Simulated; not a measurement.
# MnBr2 (1T sheet): how robust is the cRPA U?

Wanted: the sensitivity and cost of U and J for MnBr2 (1T sheet).

Program: an electronic-structure code. Level of theory: constrained RPA on LDA, plane waves, PAW. Results are calculated unless marked as measured.

## Step 1: Starting point

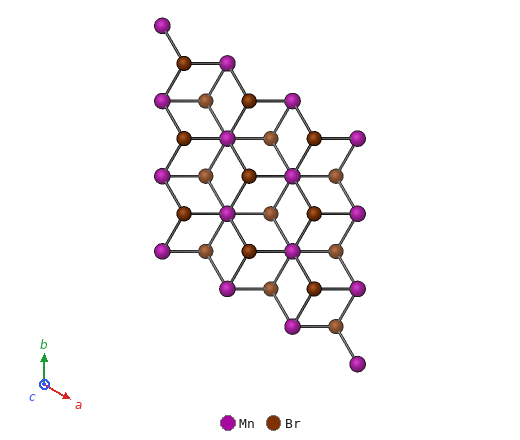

Start, viewed from above; manganese purple, bromine brown. 3×3×1 cells are drawn. Some periodic images of atoms are drawn too.

The cell holds 3 atoms: 1 Mn and 2 Br. Its edges and angles: a = 3.477 Å, b = 3.477 Å, c = 30.018 Å, α = 90.0°, β = 90.0°, γ = 120.0°. Vacuum lies along c.

The structure was relaxed with LDA. The structure was generated from a model, not taken from a measurement. The runs that relaxed it are not among those shown. The program's search for lower electronic states was switched off, so nothing shows that the state found is the lowest. The default PAW set here is soft_2. Its files were made with PBE. The Coulomb interaction is cut off across the vacuum.

## Step 2: Base: Mn t2g, bands v3 to v1, 6×6×1 mesh, medium accuracy

Constrained RPA screens the interaction with every transition except those inside the target bands, which a later many-body model would treat itself.

Contents of input.yaml:

```yaml
crystal:
  lattice:
    - [2.45827499, 0.0, -2.45827499]
    - [-2.45827499, 2.45827499, 0.0]
    - [17.33064614, 17.33064614, 17.33064614]
  atoms:
    - { symbol: Mn, position: [0.0, 0.0, 0.3182933598] }
    - { symbol: Br, position: [0.3333333333, 0.6666666667, 0.3625918707] }
    - { symbol: Br, position: [0.6666666667, 0.3333333333, 0.2739948488] }
  periodic: [true, true, false]
kpoints:
  mp_grid: { grid: [9, 9, 1] }
hamiltonian:
  xc: lda
scf:
  occupations: { method: gaussian, width: 0.08 }
  n_extra_bands: 19
  max_iter: 150
  lower_state_search: "off"
output:
  crpa:
    kmesh: [6, 6, 1]
    target_bands: [v3, v1]
    projections: [{ species: Mn, l: d, shell: 3, orbitals: [dxz, dyz, dxy] }]
  local_orbitals:
    kmesh: [12, 12, 1]
    orbitals: [{ species: Mn, l: d, shell: 3, orbitals: [dxz, dyz, dxy] }]
    window: { bands: [v3, v1] }
    seedname: lo
```

Launch:

```
$ dft run input.yaml --threads 8 --pin off --max-ram 14745MiB --backend cpu --events-out ev --progress --plain --runs-dir out
```

Numbers of over 12 decimals in the logs are rounded to 6 here.

The log of the run:

```text
scf.n_extra_bands = 19 over 15 filled bands (N_el = 29.0): the run solves 34 bands
Engine: dft, aarch64-unknown-linux-gnu
Pseudopotentials: kind: paw
Pseudopotential: Mn, paw, valence charge 15, recommended cutoff 420 eV (normal), Mn.paw
Pseudopotential: Br, paw, valence charge 7, recommended cutoff 420 eV (normal), Br.paw
Functional definition: SPW92
  exchange = slater_x
  correlation = pw_c
Crystal: 3 atoms, lattice volume = 314.193 Å³
Basis set: ecut = 420 eV, 6131 PW (Γ)
Bands: 34, of which v1, the nominal top of the filled ones, is band 15 counted from 1 (14 counted from 0)
Symmetry: 12 space group operations
Space group: P-3m1 (ITA 164), of the structure as read, at distance tolerance 6.8e-5 Å
k-points: 12 of 81
Non-local potential: Mn, projectors of the file, l = 0: 3, l = 1: 2, l = 2: 3, l = 3: 1
Non-local potential: Br, projectors of the file, l = 0: 2, l = 1: 2, l = 2: 2
PAW form: soft (Blöchl's): semilocal exchange-correlation on the pseudo side does not see the compensation charge
PAW frozen core: Mn, regenerated for the run's functional, and the local potential with it (the file was generated under x = pbe(κ = 0.804, μ = 0.219515), c = pbe(β = 0.066725))
PAW frozen core: Br, regenerated for the run's functional, and the local potential with it (the file was generated under x = pbe(κ = 0.804, μ = 0.219515), c = pbe(β = 0.066725))
PAW one-centre angular grid: Mn, 590 points (default); XC on 64 Gauss nodes
PAW one-centre angular grid: Br, 110 points (default); XC on 64 Gauss nodes
Initial density: superposition of atomic densities (neutral atoms: chi_scale 0, normalization atom), corrected by the library's trained network
Initial wavefunctions: pseudopotential atomic-orbital guess
Functional: x = slater, c = lda
SCF iter   1: F=—  HF=-9229.295018 eV  |F-HF|=—  |Δ(HF+E_count)|=         —  Δρ=1.10e-2  dr2=9.51e-2  ethr=1.77e-3  ⟨swp⟩=11.7  Hψ=3366  notcnv=0  defer=102
preconditioner: auto → LDOS  [metal: Δε(μ)=0.034 eV  Ē_g=13.524 eV  σ=0.080 eV  W_gap=0.23  n_scr=16 (ndim 8)  ℏωp=9.6 eV  f_vac=0.780  D(μ)=9.24/eV (n_scr^D=76)  β→1.0]
SCF iter   2: F=—  HF=-9229.435953 eV  |F-HF|=—  |Δ(HF+E_count)|=   1.41e-1  Δρ=2.77e-2  dr2=6.73e-1  ethr=3.28e-4  ⟨swp⟩=2.7  Hψ=767  notcnv=0  defer=165  recentre
SCF iter   3: F=—  HF=-9229.271559 eV  |F-HF|=—  |Δ(HF+E_count)|=   1.64e-1  Δρ=3.81e-3  dr2=1.20e-2  ethr=3.28e-4  ⟨swp⟩=2.8  Hψ=523  notcnv=0  defer=165
SCF iter   4: F=—  HF=-9229.268584 eV  |F-HF|=—  |Δ(HF+E_count)|=   2.97e-3  Δρ=7.86e-4  dr2=1.49e-3  ethr=4.12e-5  ⟨swp⟩=2.8  Hψ=611  notcnv=0  defer=164
SCF iter   5: F=—  HF=-9229.268438 eV  |F-HF|=—  |Δ(HF+E_count)|=   1.46e-4  Δρ=3.90e-4  dr2=4.03e-4  ethr=5.14e-6  ⟨swp⟩=2.3  Hψ=378  notcnv=0  defer=164
SCF iter   6: F=—  HF=-9229.268423 eV  |F-HF|=—  |Δ(HF+E_count)|=   1.50e-5  Δρ=1.99e-4  dr2=1.69e-4  ethr=1.39e-6  ⟨swp⟩=1.5  Hψ=281  notcnv=0  defer=164
SCF iter   7: F=—  HF=-9229.268446 eV  |F-HF|=—  |Δ(HF+E_count)|=   2.37e-5  Δρ=2.24e-4  dr2=5.77e-5  ethr=5.81e-7  ⟨swp⟩=2.2  Hψ=351  notcnv=0  defer=164
SCF iter   8: F=—  HF=-9229.268441 eV  |F-HF|=—  |Δ(HF+E_count)|=   5.35e-6  Δρ=4.05e-5  dr2=1.45e-6  ethr=1.99e-7  ⟨swp⟩=1.3  Hψ=374  notcnv=0  defer=164
SCF iter   9: F=-9229.268442 eV  HF=-9229.268442 eV  |F-HF|=1.13e-8  |Δ(HF+E_count)|=   6.97e-7  Δρ=7.23e-6  dr2=6.35e-8  ethr=3.45e-10  ⟨swp⟩=18.9  Hψ=3871  notcnv=0
SCF 1 converged in 9 iterations: F = -9229.268442 eV  dr2 = 6.35e-8
[...]
NSCF: frozen V_eff on 22 k-points
NSCF: frozen V_eff on 7 k-points
[...]
cRPA screening: q 1/36
cRPA screening: q 2/36
cRPA screening: q 8/36 (q-point 3)
cRPA screening: q 14/36 (q-point 4)
cRPA screening: q 17/36 (q-point 8)
cRPA screening: q 23/36 (q-point 9)
cRPA screening: q 35/36 (q-point 15)
SCF converged after 9 iterations
Free energy (F): -9229.268442 eV
Harris-Foulkes:  -9229.268442 eV  (|F-HF|=1.13e-8)
Internal energy: -9229.223246 eV  (E = F + TS)
E sigma→0 (E₀):  -9229.245844 eV
Entropy (-TS):   -0.045195 eV (-15.065 meV/atom)
Fermi energy:    -4.379713 eV
--- Per-component energies (eV) ---
  E_band       = -696.865149
  E_kinetic    = 580.950124
  E_local      = -48558.253949  (includes V_loc(G=0)·N_el)
  E_nonlocal   = 392.743394
  E_hartree    = 23786.086899
  E_xc         = -636.860466
  E_vxc        = -357.021401  (∫ρ·V_xc dr)
  E_paw        = -5566.430875  (= ΣΔE_a)
  E_vpaw       = -327.467543  (= ΣTr[D̂ρ^β])
  E_aug_tail   = -0.000013  (compensation charges beyond the density's cutoff)
  E_ewald      = 20771.744665
  E_core_change = 0.796976  (= ΣΔE_core)
  E_smearing   = -0.045195  (= −TS)
  E_closure    = 0.000000  (closes the sum)
  Σ components = -9229.268442   (vs F -9229.268442, Δ=0.00e0)
--- Band table (eV; the first three rows and the last of 12) ---
  k-point 0: bands = [... 11 lower, -6.9166, -5.1906, -5.1906, -4.7411, -2.8608, -2.8608, -1.1418, -0.4415, ... 15 higher]
  k-point 1: bands = [... 11 lower, -7.2299, -5.1297, -4.9280, -4.5862, -3.3040, -2.9753, -0.7603, -0.2501, ... 15 higher]
  k-point 2: bands = [... 11 lower, -7.5766, -5.2231, -4.5740, -4.3767, -3.6399, -3.1230, -0.0731, 0.2453, ... 15 higher]
  k-point 11: bands = [... 11 lower, -8.7747, -4.9063, -4.3695, -4.3695, -3.3802, -3.3802, 1.3061, 2.3136, ... 15 higher]
  the weakly bound empty levels are not read free of the cell's end (no_gap_told)
--- cRPA (band scheme, projected local orbitals): target bands 13..15 (1-based), 3 Wannier function(s), 6×6×1 mesh, 30 bands' worth read of 35 solved, ecut_chi 136.0 eV, v(q+G=0) probe_charge, pair densities all_electron ---
  χ-basis size per q: N_G = 1113..1152
  window electrons = 5.0000, filled by tetrahedron_uncorrected; constrained ε̄⁻¹(q = 0, 0) head = 0.543325; min gauge Gram eig = 0.7914
  Kanamori averages over each shell's own Wannier functions (sites counted from 0, functions from 1):
    Site 0, 3D, 3 of 5 d orbitals (Wannier functions 1, 2, 3; wannier90's mr 2, 3, 5):
      screened: U = 2.7105 eV, U' = 1.8787 eV, J = 0.3913 eV
      screened, to within: U = 3.8e-3 eV, U' = 3.8e-3 eV, J = 7.0e-4 eV
      bare: V = 17.0219 eV, V' = 15.7952 eV, J = 0.5935 eV
  Hermiticity witness max|P − P†| over intra, direct and exchange elements: 1.42e-14 eV (screened), 2.07e-17 eV (bare)
  Reality witness max|Im| over intra, direct and exchange elements: 1.00e-16 eV (screened), 3.01e-17 eV (bare)
```

Wall time 65 s (8 threads of Arm Neoverse V2, shared host); peak memory 2.5 GiB.

In the SCF lines HF is the Harris–Foulkes energy and dr2 the Hartree energy of the density residual, in eV; the loop may stop once dr2 is under the threshold and the program's other checks hold. Hψ counts applications of the Hamiltonian.

This step gave:

- U: 2.711 eV
- U prime (inter-orbital): 1.879 eV
- J: 0.3913 eV
- bare V: 17.02 eV
- bare J: 0.5935 eV
- stated bound on U: 0.003785 eV
- U over bare V: 0.1592
- electrons in the window: 5.000
- head of the constrained inverse dielectric matrix: 0.5433
- least eigenvalue of the projection's overlap: 0.7914
- target functions: 3
- bands in the sums: 30
- r.m.s. miss of the model bands: 8.79e-4 eV
- width of the target bands: 1.147 eV
- weight of the projected orbitals in the window: 0.9087

On the Mn t2g shell, screening brings the on-site interaction from 17.0 eV down to U = 2.71 eV.

## Step 3: Changed: 9×9×1 mesh

input.yaml: that of step 2 with these lines changed.

```diff
@@ -21,9 +21,4 @@
   crpa:
-    kmesh: [6, 6, 1]
+    kmesh: [9, 9, 1]
     target_bands: [v3, v1]
     projections: [{ species: Mn, l: d, shell: 3, orbitals: [dxz, dyz, dxy] }]
-  local_orbitals:
-    kmesh: [12, 12, 1]
-    orbitals: [{ species: Mn, l: d, shell: 3, orbitals: [dxz, dyz, dxy] }]
-    window: { bands: [v3, v1] }
-    seedname: lo
```

The log of the run:

```text
[...]
Crystal: 3 atoms, lattice volume = 314.193 Å³
Basis set: ecut = 420 eV, 6131 PW (Γ)
Bands: 34, of which v1, the nominal top of the filled ones, is band 15 counted from 1 (14 counted from 0)
Symmetry: 12 space group operations
[...]
k-points: 12 of 81
[...]
SCF iter   1: F=—  HF=-9229.295018 eV  |F-HF|=—  |Δ(HF+E_count)|=         —  Δρ=1.10e-2  dr2=9.51e-2  ethr=1.77e-3  ⟨swp⟩=11.7  Hψ=3366  notcnv=0  defer=102
[...]
SCF iter   9: F=-9229.268442 eV  HF=-9229.268442 eV  |F-HF|=1.13e-8  |Δ(HF+E_count)|=   6.97e-7  Δρ=7.23e-6  dr2=6.35e-8  ethr=3.45e-10  ⟨swp⟩=18.9  Hψ=3871  notcnv=0
SCF 1 converged in 9 iterations: F = -9229.268442 eV  dr2 = 6.35e-8
[...]
NSCF: frozen V_eff on 12 k-points
[...]
cRPA screening: q 1/81
cRPA screening: q 2/81
cRPA screening: q 8/81 (q-point 3)
cRPA screening: q 14/81 (q-point 4)
cRPA screening: q 20/81 (q-point 5)
[...]
Internal energy: -9229.223246 eV  (E = F + TS)
E sigma→0 (E₀):  -9229.245844 eV
Entropy (-TS):   -0.045195 eV (-15.065 meV/atom)
Fermi energy:    -4.379713 eV
[...]
--- Band table (eV; the first three rows and the last of 12) ---
  k-point 0: bands = [... 11 lower, -6.9166, -5.1906, -5.1906, -4.7411, -2.8608, -2.8608, -1.1418, -0.4415, ... 15 higher]
  k-point 1: bands = [... 11 lower, -7.2299, -5.1297, -4.9280, -4.5862, -3.3040, -2.9753, -0.7603, -0.2501, ... 15 higher]
  k-point 2: bands = [... 11 lower, -7.5766, -5.2231, -4.5740, -4.3767, -3.6399, -3.1230, -0.0731, 0.2453, ... 15 higher]
  k-point 11: bands = [... 11 lower, -8.7747, -4.9063, -4.3695, -4.3695, -3.3802, -3.3802, 1.3061, 2.3136, ... 15 higher]
  the weakly bound empty levels are not read free of the cell's end (no_gap_told)
[...]
χ-basis size per q: N_G = 1113..1147
[...]
Site 0, 3D, 3 of 5 d orbitals (Wannier functions 1, 2, 3; wannier90's mr 2, 3, 5):
      screened: U = 2.6739 eV, U' = 1.8437 eV, J = 0.3904 eV
      screened, to within: U = 3.7e-3 eV, U' = 3.7e-3 eV, J = 7.0e-4 eV
      bare: V = 16.9906 eV, V' = 15.7654 eV, J = 0.5926 eV
[...]
[key lines of the parts left out:]
SCF converged after 9 iterations
Free energy (F): -9229.268442 eV
```

Elapsed: 3.1 min, on 8 threads; peak memory 2.7 GiB.

Numbers from this step:

| Item | Value |
| --- | --- |
| U | 2.674 eV |
| U prime (inter-orbital) | 1.844 eV |
| J | 0.3904 eV |
| bare V | 16.99 eV |
| bare J | 0.5926 eV |
| stated bound on U | 0.003624 eV |
| U over bare V | 0.1574 |
| electrons in the window | 5.000 |
| head of the constrained inverse dielectric matrix | 0.5458 |
| least eigenvalue of the projection's overlap | 0.7846 |
| target functions | 3 |
| bands in the sums | 30 |
| width of the target bands | 1.147 eV |
| weight of the projected orbitals in the window | 0.9087 |

On the Mn t2g shell, screening brings the on-site interaction from 17.0 eV down to U = 2.67 eV.

## Step 4: Changed: 3×3×1 mesh

input.yaml: that of step 3 with these lines changed.

```diff
@@ -21,3 +21,3 @@
   crpa:
-    kmesh: [9, 9, 1]
+    kmesh: [3, 3, 1]
     target_bands: [v3, v1]
```

The log of the run:

```text
[...]
Crystal: 3 atoms, lattice volume = 314.193 Å³
Basis set: ecut = 420 eV, 6131 PW (Γ)
Bands: 34, of which v1, the nominal top of the filled ones, is band 15 counted from 1 (14 counted from 0)
Symmetry: 12 space group operations
[...]
k-points: 12 of 81
[...]
the weakly bound empty levels are not read free of the cell's end (no_gap_told)
[...]
χ-basis size per q: N_G = 1113..1143
[...]
Site 0, 3D, 3 of 5 d orbitals (Wannier functions 1, 2, 3; wannier90's mr 2, 3, 5):
      screened: U = 2.9747 eV, U' = 2.1016 eV, J = 0.4098 eV
      screened, to within: U = 4.5e-3 eV, U' = 4.5e-3 eV, J = 7.9e-4 eV
      bare: V = 17.4527 eV, V' = 16.2001 eV, J = 0.6066 eV
[...]
[key lines of the parts left out:]
SCF converged after 9 iterations
Free energy (F): -9229.268442 eV
Fermi energy:    -4.379713 eV
```

Run time: 18 s. Hardware: 8 threads; peak memory 2.4 GiB; 2.1 min of CPU time.

Numbers from this step:

```yaml
u: 2.975 eV
u_prime_inter_orbital: 2.102 eV
j: 0.4098 eV
bare_v: 17.45 eV
bare_j: 0.6066 eV
stated_bound_on_u: 0.004480 eV
u_over_bare_v: 0.1704
electrons_in_the_window: 5.000
head_of_the_constrained_inverse_dielectric_matrix: 0.5245
least_eigenvalue_of_the_projection_s_overlap: 0.8139
target_functions: 3
bands_in_the_sums: 30
width_of_the_target_bands: 1.147 eV
weight_of_the_projected_orbitals_in_the_window: 0.9087
```

On the Mn t2g shell, screening brings the on-site interaction from 17.5 eV down to U = 2.97 eV.

## Step 5: Changed: sums over states on smooth products

input.yaml: that of step 4 with these lines changed.

```diff
@@ -21,4 +21,8 @@
   crpa:
-    kmesh: [3, 3, 1]
+    kmesh: [6, 6, 1]
     target_bands: [v3, v1]
     projections: [{ species: Mn, l: d, shell: 3, orbitals: [dxz, dyz, dxy] }]
+    accuracy: sum_over_states
+    pair_densities: pseudo
+    n_empty_bands: 30
+    ecut_chi: 136
```

The log of the run:

```text
[...]
Crystal: 3 atoms, lattice volume = 314.193 Å³
Basis set: ecut = 420 eV, 6131 PW (Γ)
Bands: 34, of which v1, the nominal top of the filled ones, is band 15 counted from 1 (14 counted from 0)
Symmetry: 12 space group operations
[...]
k-points: 12 of 81
[...]
χ-basis size per q: N_G = 1113..1152
[...]
U and J over all bands: no bound (output.crpa.accuracy: sum_over_states); those below are of the sums over the bands read on the sphere of ecut_chi alone
[...]
Site 0, 3D, 3 of 5 d orbitals (Wannier functions 1, 2, 3; wannier90's mr 2, 3, 5):
      screened: U = 2.9819 eV, U' = 1.8867 eV, J = 0.5019 eV
      bare: V = 17.0219 eV, V' = 15.7952 eV, J = 0.5935 eV
[...]
[key lines of the parts left out:]
SCF converged after 9 iterations
Free energy (F): -9229.268442 eV
Fermi energy:    -4.379713 eV
```

It took 6.7 s on 8 threads; peak memory 0.76 GiB.

This variant gives U = 2.98 eV against 2.71 eV. It is a finite sum over empty states with no bound on its error and stays out of the table below.

## Step 6: Changed: sums over states

input.yaml: that of step 5 with these lines changed.

```diff
@@ -25,3 +25,2 @@
     accuracy: sum_over_states
-    pair_densities: pseudo
     n_empty_bands: 30
```

The log of the run:

```text
[...]
Crystal: 3 atoms, lattice volume = 314.193 Å³
Basis set: ecut = 420 eV, 6131 PW (Γ)
Bands: 34, of which v1, the nominal top of the filled ones, is band 15 counted from 1 (14 counted from 0)
Symmetry: 12 space group operations
[...]
k-points: 12 of 81
[...]
k-point 11: bands = [... 11 lower, -8.7747, -4.9063, -4.3695, -4.3695, -3.3802, -3.3802, 1.3061, 2.3136, ... 15 higher]
  the weakly bound empty levels are not read free of the cell's end (no_gap_told)
[...]
χ-basis size per q: N_G = 1113..1152
[...]
Site 0, 3D, 3 of 5 d orbitals (Wannier functions 1, 2, 3; wannier90's mr 2, 3, 5):
      screened: U = 2.8808 eV, U' = 1.8749 eV, J = 0.4589 eV
      bare: V = 17.0219 eV, V' = 15.7952 eV, J = 0.5935 eV
[...]
[key lines of the parts left out:]
SCF converged after 9 iterations
Free energy (F): -9229.268442 eV
Fermi energy:    -4.379713 eV
```

It took 8.1 s on 8 threads; peak memory 0.8 GiB; 53 s of CPU time.

This variant gives U = 2.88 eV against 2.71 eV. It is a finite sum over empty states with no bound on its error and stays out of the table below.

[end of part 1 of 2]

[Paths, hosts, dates, memory and timing lines, banners, echoed tables and standing remarks are left out of the program output.]

[Logs are printed without paths, hosts, clocks, repeated set-up lines and the standing remarks that a program may print on its own settings, such as how far it seeks lower states.]

[Runs of the session that timed out or met a known fault of the program may be left out.]

[Hosts, paths, dates, database ids (printed as entryN), source tags and the programs' standing remarks are cut or masked in the printed files.]
